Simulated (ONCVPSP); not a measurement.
# Run report: Lr, pseudopotential generation

System: lawrencium (Lr, Z = 103), core [Xe] 4f14 5d10, reference valence 5f14 6s2 6p6 7s1.75 7p1.25, valence charge 25.
Method: ONCV potential, PBE, scalar-relativistic, made with ONCVPSP 4.0.1.

**Input file**
```
# ATOM AND REFERENCE CONFIGURATION
# atsym  z   nc   nv     iexc    psfile
  Lr 103.00   13    5        4      upf
#
#   n    l    f
    1    0    2.00
    2    0    2.00
    2    1    6.00
    3    0    2.00
    3    1    6.00
    3    2   10.00
    4    0    2.00
    4    1    6.00
    4    2   10.00
    4    3   14.00
    5    0    2.00
    5    1    6.00
    5    2   10.00
    5    3   14.00
    6    0    2.00
    6    1    6.00
    7    0    1.75
    7    1    1.25
#
# PSEUDOPOTENTIAL AND OPTIMIZATION
# lmax
    3
#
#   l,   rc,      ep,       ncon, nbas, qcut
    0    2.25    0.00    4    7    5.00
    1    2.40    0.00    4    8    6.50
    2    2.34    0.39    4    9    4.50
    3    1.05    0.00    5    9   17.00
#
# LOCAL POTENTIAL
# lloc, lpopt,  rc(5),   dvloc0
    4    5    1.00    2.00
#
# VANDERBILT-KLEINMAN-BYLANDER PROJECTORs
# l, nproj, debl
    0    2    1.20
    1    3    2.40
    2    2    2.60
    3    2    2.10
#
# MODEL CORE CHARGE
# icmod, fcfact, rcfact
    0    0.00    0.00
#
# LOG DERIVATIVE ANALYSIS
# epsh1, epsh2, depsh
   -4.00    5.00    0.02
#
# OUTPUT GRID
# rlmax, drl
    6.00    0.01
#
# TEST CONFIGURATIONS
# ncnf
    4
# nvcnf
#   n    l    f
    5
    5    3   14.00
    6    0    2.00
    6    1    6.00
    7    0    2.00
    7    1    1.00
#
    5
    5    3   14.00
    6    0    2.00
    6    1    6.00
    7    0    2.00
    7    1    0.00
#
    5
    5    3   14.00
    6    0    2.00
    6    1    6.00
    7    0    1.00
    7    1    0.00
#
    5
    5    3   13.00
    6    0    2.00
    6    1    6.00
    7    0    0.00
    7    1    0.00
#
```

Run as:
```bash
oncvpsp.x < Lr.dat > Lr.out
```

**Log (extracts)**
```
ONCVPSP  (Optimized Norm-Conservinng Vanderbilt PSeudopotential)
scalar-relativistic version 4.0.1

#   n    l    f        energy (Ha)
    1    0    2.00    -5.6724055E+03
    2    0    2.00    -1.1099410E+03
    2    1    6.00    -8.7572796E+02
    3    0    2.00    -2.8996501E+02
    3    1    6.00    -2.2666536E+02
    3    2   10.00    -1.8189902E+02
    4    0    2.00    -7.8607883E+01
    4    1    6.00    -5.8079177E+01
    4    2   10.00    -4.1014962E+01
    4    3   14.00    -2.4095556E+01
    5    0    2.00    -1.8476325E+01
    5    1    6.00    -1.1846873E+01
    5    2   10.00    -5.9198250E+00
    5    3   14.00    -5.4424444E-01
    6    0    2.00    -2.7261757E+00
    6    1    6.00    -1.2064198E+00
    7    0    1.75    -2.5169831E-01
    7    1    1.25    -7.6320602E-02

Reference configufation results
  iterations    35
  all-electron total energy (Ha)   -3.75491668D+04

Begin loop to  construct optimized pseudo wave functions
and semi-local pseudopoentials for all angular momenta

Calculating optimized projector #   1

 for l=   0

    Fraction of norm inside rc  0.989944
    Optimizing pswf for qcut=   5.01 a_B^-1,  ecut=  12.53 Ha
    Residual kinetic energy error=  8.94D-06 Ha

    Energy error per electron        Cutoff
         Ha          eV             Ha
         0.01000     0.27211        3.93
         0.00100     0.02721        5.69
         0.00010     0.00272       10.17
         0.00001     0.00027       12.42

Calculating optimized projector #   2

 for l=   0

    Fraction of norm inside rc  0.157063
    Optimizing pswf for qcut=   5.01 a_B^-1,  ecut=  12.53 Ha
    Residual kinetic energy error=  6.98D-05 Ha

    Energy error per electron        Cutoff
         Ha          eV             Ha
         0.01000     0.27211        3.53
         0.00100     0.02721        8.78
         0.00010     0.00272       12.06
         0.00001     0.00027       29.68

   Wellstate for l =  1  n =  9
     eigenvalue =   2.3237
     asymptotic potential =   2.8237
     half-point radius =  4.6269

Calculating optimized projector #   1

 for l=   1

    Fraction of norm inside rc  0.943864
    Optimizing pswf for qcut=   6.50 a_B^-1,  ecut=  21.12 Ha
    Residual kinetic energy error=  1.84D-08 Ha

    Energy error per electron        Cutoff
         Ha          eV             Ha
         0.01000     0.27211        5.70
         0.00100     0.02721        7.31
         0.00010     0.00272       11.91
         0.00001     0.00027       15.51

Calculating optimized projector #   2

 for l=   1

    Fraction of norm inside rc  0.037477
    Optimizing pswf for qcut=   6.50 a_B^-1,  ecut=  21.12 Ha
    Residual kinetic energy error=  2.22D-08 Ha

    Energy error per electron        Cutoff
         Ha          eV             Ha
         0.01000     0.27211        3.83
         0.00100     0.02721        5.72
         0.00010     0.00272       10.02
         0.00001     0.00027       14.97

Calculating optimized projector #   3

 for l=   1

    Fraction of norm inside rc  0.149818
    Optimizing pswf for qcut=   6.50 a_B^-1,  ecut=  21.12 Ha
    Residual kinetic energy error=  2.63D-06 Ha

    Energy error per electron        Cutoff
         Ha          eV             Ha
         0.01000     0.27211        6.01
         0.00100     0.02721       13.73
         0.00010     0.00272       17.34
         0.00001     0.00027       19.79

WARNING wellstate: moderately localized bound state found for n= 6 l=  2
WARNING scattering state with energy  0.05000000
WARNING will be used for the first projector

   Wellstate for l =  2  n =  7
     eigenvalue =   0.0500
     asymptotic potential =   0.5500
     half-point radius = 20.3909

   Wellstate for l =  2  n =  8
     eigenvalue =   2.6500
     asymptotic potential =   3.1500
     half-point radius =  3.7497

Calculating optimized projector #   1

 for l=   2

    Fraction of norm inside rc  0.057418
    Optimizing pswf for qcut=   4.50 a_B^-1,  ecut=  10.11 Ha
    Residual kinetic energy error=  2.85D-06 Ha

    Energy error per electron        Cutoff
         Ha          eV             Ha
         0.01000     0.27211        3.59
         0.00100     0.02721        5.92
         0.00010     0.00272        7.82
         0.00001     0.00027        9.29

Calculating optimized projector #   2

 for l=   2

    Fraction of norm inside rc  0.187801
    Optimizing pswf for qcut=   4.50 a_B^-1,  ecut=  10.11 Ha
    Residual kinetic energy error=  2.09D-04 Ha

    Energy error per electron        Cutoff
         Ha          eV             Ha
         0.01000     0.27211        7.12
         0.00100     0.02721        8.71
         0.00010     0.00272       13.31
         0.00001     0.00027       28.00

   Wellstate for l =  3  n =  6
     eigenvalue =   1.5558
     asymptotic potential =   2.0558
     half-point radius =  2.6509

Calculating optimized projector #   1

 for l=   3

    Fraction of norm inside rc  0.639816
    Optimizing pswf for qcut=  16.99 a_B^-1,  ecut= 144.29 Ha
    Residual kinetic energy error=  3.48D-07 Ha

    Energy error per electron        Cutoff
         Ha          eV             Ha
         0.01000     0.27211       85.41
         0.00100     0.02721      103.89
         0.00010     0.00272      118.77
         0.00001     0.00027      130.45

Calculating optimized projector #   2

 for l=   3

    Fraction of norm inside rc  0.083787
    Optimizing pswf for qcut=  16.99 a_B^-1,  ecut= 144.29 Ha
    Residual kinetic energy error=  4.90D-07 Ha

    Energy error per electron        Cutoff
         Ha          eV             Ha
         0.01000     0.27211       74.31
         0.00100     0.02721       96.15
         0.00010     0.00272      114.30
         0.00001     0.00027      128.87

Construct Vanderbilt / Kleinmman-Bylander projectors

B matrix Hermiticity error, ll=   0
   1   2    3.6569E-04

  Orthonormal projector coefficients  1.8331E+01  1.7789E+00

B matrix Hermiticity error, ll=   1
   1   2    7.7627E-05
   1   3    4.0678E-04
   2   3   -8.1593E-05

  Orthonormal projector coefficients  1.6102E+01  2.4198E+00  2.7452E-01

B matrix Hermiticity error, ll=   2
   1   2    7.9154E-05

  Orthonormal projector coefficients  8.9119E+00  6.9542E-01

B matrix Hermiticity error, ll=   3
   1   2    6.2349E-04

  Orthonormal projector coefficients -1.0467E+01 -3.3050E+00

Pseudoatom total energy -229.735685

Diagnostic tests using Vanderbilt-Kleinman-Bylander pseudopotentials
  1 or more projectors used as specified by nproj input data

   l    rcore       rmatch      e in        delta e   norm test  slope test

   0   2.2507576   2.3190955  -2.7261757   0.0000021   1.0002777   1.0002568
   0   2.2507576   2.3190955  -0.2516983   0.0000007   1.0000255   1.0000190

   1   2.4038453   2.4768313  -1.2064198   0.0000003   1.0001438   1.0001430
   1   2.4038453   2.4768313  -0.0763206   0.0000010   1.0000235   1.0000213
   1   2.4038453   2.4768313   2.3236794   0.0001419   1.0004091   1.0004091

   2   2.3470081   2.4182684   0.0500000   0.0000008   1.0000695   1.0000695
   2   2.3470081   2.4182684   2.6500000   0.0000511   1.0002956   1.0002956

   3   1.0528953   1.0848635  -0.5442444  -0.0000365   1.0003495   1.0002531
   3   1.0528953   1.0848635   1.5557556  -0.0002036   1.0008135   1.0008135

 Testing for bound ghosts
   n   l    E NL Schr. Eq   E Basis Diag.   E Cutoff

       0                       -7.178183     37.91  WARNING - GHOST(-)
   1   0       -2.726174       -2.726150     37.91
   2   0       -0.251698       -0.243257     37.91

   2   1       -1.206419       -1.206417     68.74
   3   1       -0.076320       -0.036813     68.74

   3   2       -0.120868       -0.115864     80.55

   4   3       -0.544281       -0.537940    445.07

 Testing for highly-localized positive-energy ghosts
       l    <radius>/rc     E Basis Diag.   E Cutoff

       1        0.178485        2.211461     68.74  WARNING - GHOST(+)

       2        0.424638        4.672567     80.55  WARNING - GHOST(+)

Test configuration 0

   n   l     f        eae           eps        diff
   1   0  2.0000-5672.40545728
   2   0  2.0000-1109.94095405
   2   1  6.0000 -875.72796401
   3   0  2.0000 -289.96501264
   3   1  6.0000 -226.66536051
   3   2 10.0000 -181.89902338
   4   0  2.0000  -78.60788344
   4   1  6.0000  -58.07917689
   4   2 10.0000  -41.01496238
   4   3 14.0000  -24.09555610
   5   0  2.0000  -18.47632473
   5   1  6.0000  -11.84687330
   5   2 10.0000   -5.91982503
   5   3 14.0000   -0.54424444   -0.54428096   -3.65D-05
   6   0  2.0000   -2.72617573   -2.72617363    2.10D-06
   6   1  6.0000   -1.20641978   -1.20641944    3.42D-07
   7   0  1.7500   -0.25169831   -0.25169758    7.29D-07
   7   1  1.2500   -0.07632060   -0.07631958    1.02D-06

    Total energies and differences
      AE_ref= -3.75491668D+04  AE_tst= -3.75491668D+04  dif=  0.00D+00
      PS_ref= -2.29735685D+02  PS_tst= -2.29735685D+02  dif=  4.83D-13
      PSP excitation error= -4.83D-13

Test configuration 1

   n   l     f        eae           eps        diff
   1   0  2.0000-5672.38750941
   2   0  2.0000-1109.92313423
   2   1  6.0000 -875.71015353
   3   0  2.0000 -289.94727686
   3   1  6.0000 -226.64762712
   3   2 10.0000 -181.88128770
   4   0  2.0000  -78.59012252
   4   1  6.0000  -58.06141515
   4   2 10.0000  -40.99720241
   4   3 14.0000  -24.07780618
   5   0  2.0000  -18.45855147
   5   1  6.0000  -11.82908382
   5   2 10.0000   -5.90201384
   5   3 14.0000   -0.52644101   -0.52640950    3.15D-05
   6   0  2.0000   -2.70816680   -2.70819323   -2.64D-05
   6   1  6.0000   -1.18884168   -1.18894641   -1.05D-04
   7   0  2.0000   -0.24160307   -0.24160100    2.07D-06
   7   1  1.0000   -0.06971017   -0.06971122   -1.04D-06

    Total energies and differences
      AE_ref= -3.75491668D+04  AE_tst= -3.75492102D+04  dif= -4.34D-02
      PS_ref= -2.29735685D+02  PS_tst= -2.29779097D+02  dif= -4.34D-02
      PSP excitation error=  2.55D-05

Test configuration 2

   n   l     f        eae           eps        diff
   1   0  2.0000-5672.58641184
   2   0  2.0000-1110.12178138
   2   1  6.0000 -875.90882042
   3   0  2.0000 -290.14566293
   3   1  6.0000 -226.84601072
   3   2 10.0000 -182.07967382
   4   0  2.0000  -78.78845316
   4   1  6.0000  -58.25974410
   4   2 10.0000  -41.19552645
   4   3 14.0000  -24.27611388
   5   0  2.0000  -18.65679554
   5   1  6.0000  -12.02734663
   5   2 10.0000   -6.10029935
   5   3 14.0000   -0.72457703   -0.72455857    1.85D-05
   6   0  2.0000   -2.90618381   -2.90627304   -8.92D-05
   6   1  6.0000   -1.38665438   -1.38692075   -2.66D-04
   7   0  2.0000   -0.42159427   -0.42158637    7.90D-06

    Total energies and differences
      AE_ref= -3.75491668D+04  AE_tst= -3.75490682D+04  dif=  9.85D-02
      PS_ref= -2.29735685D+02  PS_tst= -2.29637079D+02  dif=  9.86D-02
      PSP excitation error= -7.20D-05

Test configuration 3

   n   l     f        eae           eps        diff
   1   0  2.0000-5672.90160375
   2   0  2.0000-1110.43569129
   2   1  6.0000 -876.22270992
   3   0  2.0000 -290.45856294
   3   1  6.0000 -227.15889048
   3   2 10.0000 -182.39257291
   4   0  2.0000  -79.10138685
   4   1  6.0000  -58.57267608
   4   2 10.0000  -41.50843688
   4   3 14.0000  -24.58893399
   5   0  2.0000  -18.96960566
   5   1  6.0000  -12.34027405
   5   2 10.0000   -6.41337416
   5   3 14.0000   -1.03717700   -1.03756364   -3.87D-04
   6   0  2.0000   -3.21968246   -3.21971634   -3.39D-05
   6   1  6.0000   -1.69676038   -1.69665207    1.08D-04
   7   0  1.0000   -0.67168707   -0.67164091    4.62D-05

    Total energies and differences
      AE_ref= -3.75491668D+04  AE_tst= -3.75485237D+04  dif=  6.43D-01
      PS_ref= -2.29735685D+02  PS_tst= -2.29092232D+02  dif=  6.43D-01
      PSP excitation error= -3.85D-04

Test configuration 4

psatom: WARNING lschvkbb convergence error n,l,iter=   3   1   3
ea(ii),et,emin,emax -7.631958E-02 -8.395154E-02 -8.395154E-02 -8.395154E-02
run_config: WARNING for fully non-local PS atom, stg. 1
 WARNING no output for configuration 5
```

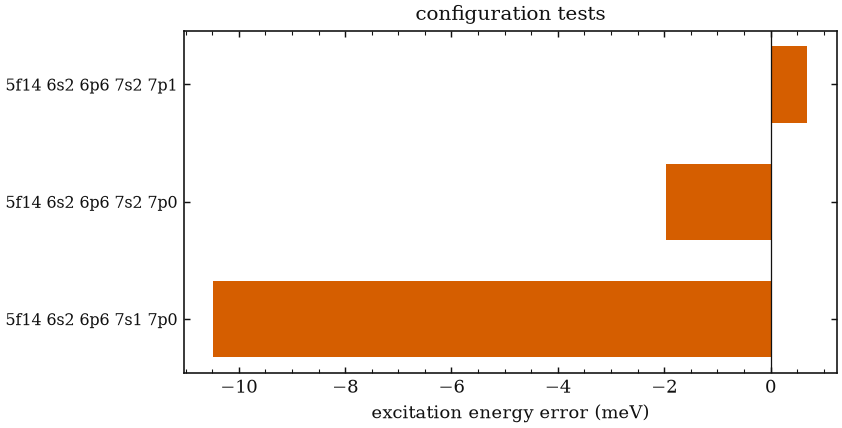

**Figure 1.** Errors, all-electron minus pseudo, of the energies of valence configurations relative to the unpolarised reference 5f14 6s2 6p6 7s1.75 7p1.25. Not all tests gave a result: 1 of 4 tests not solved.

- Worst configuration: 5f14 6s2 6p6 7s1 7p0 (charge +2): the error is -10 meV on an all-electron energy of +17.50 eV relative to the reference, or 0.06 %.
- Errors in meV: 5f14 6s2 6p6 7s2 7p1: +0.7; 5f14 6s2 6p6 7s2 7p0: -2.0; 5f14 6s2 6p6 7s1 7p0: -10.
- Configurations within 10 meV and within 50 meV: 2 and 3 of 3. The potential isn't sound: its ghost test gives GHOST(-) flagged for s at -195.3 eV; GHOST(+) flagged for p at 60.2 eV, d at 127.1 eV.

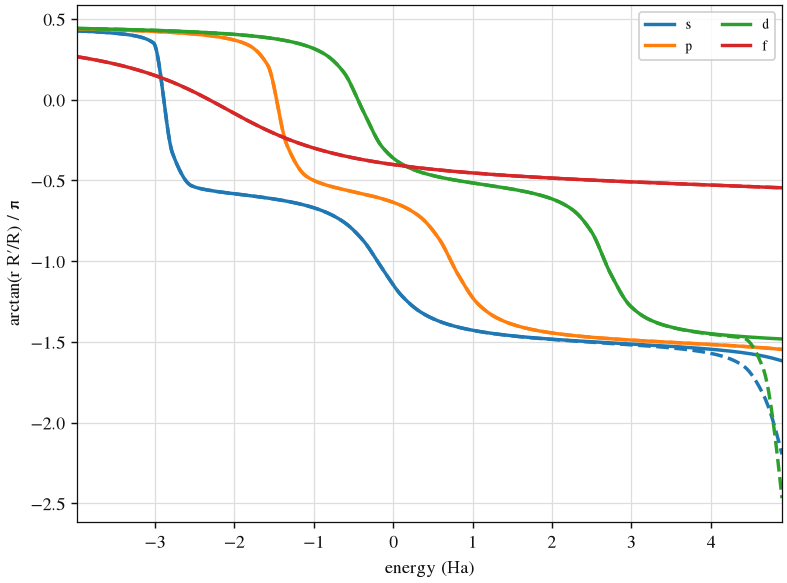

**Figure 2.** Unwrapped phase arctan(r R′/R) in units of π against energy, all-electron (solid) and pseudo (dashed); the pseudo phase is matched to the all-electron one at the reference energy. Here R(r) is the radial function. A near-vertical step is a level narrower than the spacing of the points behind the curves.

- Ghost states: Going away from the reference energies, the phases part by more than π/2 in: s at about 4.9 Ha (above its reference energy, pseudo phase lower); d at about 4.8 Ha (above its reference energy, pseudo phase lower, at the flagged ghost). Such a step is either a state that only one of the two atoms has or an ordinary level shifted in energy. The separate test gives: GHOST(-) flagged for s at -195.3 eV; GHOST(+) flagged for p at 60.2 eV, d at 127.1 eV. The bound ghosts lie below the range of the plot.
- Range over which the phases agree within 0.05 rad: s: up to about 3.8 Ha; p: over the whole range drawn; d: up to about 4.5 Ha; f: over the whole range drawn.

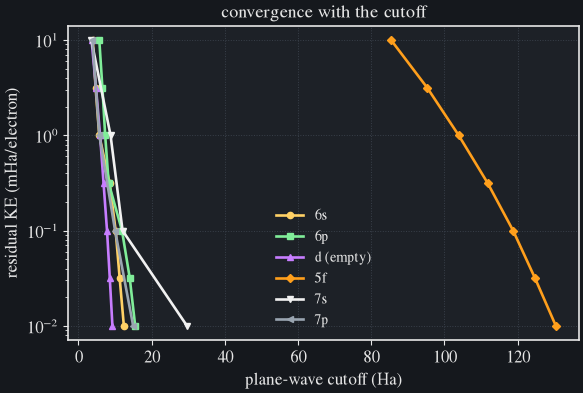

**Figure 3.** Residual kinetic energy of the pseudo-waves (the first of each channel, and further valence shells) beyond the plane-wave cutoff, as the generator prints it.

- Cutoffs for 1 mHa per electron: 5f: 104 Ha; 7s: 8.8 Ha; 6p: 7.3 Ha; d (empty): 5.9 Ha; 7p: 5.7 Ha; 6s: 5.7 Ha.
- Hardest wave at 1 mHa per electron: 5f, with rc = 1.05 bohr and qcut = 17 1/bohr. The optimisation minimises, but can't always remove, the kinetic energy above qcut²/2 = 144.5 Ha, and a larger rc would as a rule soften the wave at some cost in transferability.
- Cutoffs for the occupied states: 104 Ha for 1 mHa and 119 Ha for 0.1 mHa per electron. The first is set by 5f.

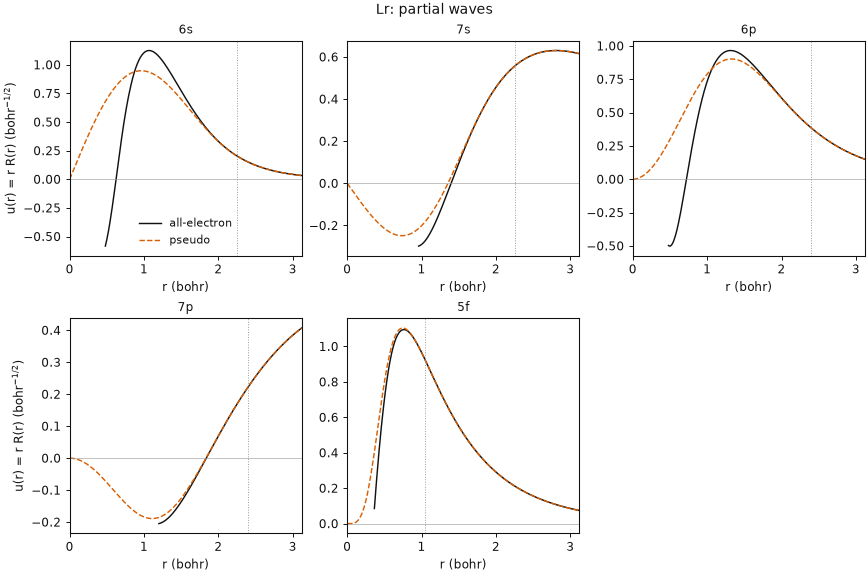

**Figure 4.** Partial waves u(r) = r R(r), all-electron (solid) and pseudo (dashed). Dotted lines mark the matching radii. The innermost oscillations of some all-electron curves aren't drawn. Pseudo-waves: 6s has no node; 7s has a node at about 1.4 bohr; 6p has no node; 7p has a node at about 1.8 bohr; 5f has no node. A node in 7s and 7p is expected, since a lower shell of the same l is also in the valence and the two must stay orthogonal.

**Key numbers**

- outcome: generated, with a ghost state
- cutoffs needed: 104 Ha and 119 Ha (the cutoffs at which the residual kinetic energy of the hardest occupied pseudo-wave falls to 1 and 0.1 mHa per electron)
- ghost test: GHOST(-) flagged for s at -195.3 eV; GHOST(+) flagged for p at 60.2 eV, d at 127.1 eV
- configuration tests: 1 of 4 tests not solved
- largest excitation error among the tests solved: -10 meV (all-electron minus pseudo) for 5f14 6s2 6p6 7s1 7p0
- range over which the phases arctan(r R′/R) at the test radius agree within 0.05 rad (a looser test near the poles than one of phase shifts): s: up to about 3.8 Ha; p: over the whole range computed; d: up to about 4.5 Ha; f: over the whole range computed
- hardware: 1 CPU thread, shared host
- wall time: 8.7 s

**Notes**

The potential has a bound ghost state, so it can't be used as it stands. Warnings of the program, in the generation or the tests: wellstate: moderately localized bound state found for n= 6 l= 2; psatom: WARNING lschvkbb convergence error n,l,iter= 3 1 3.
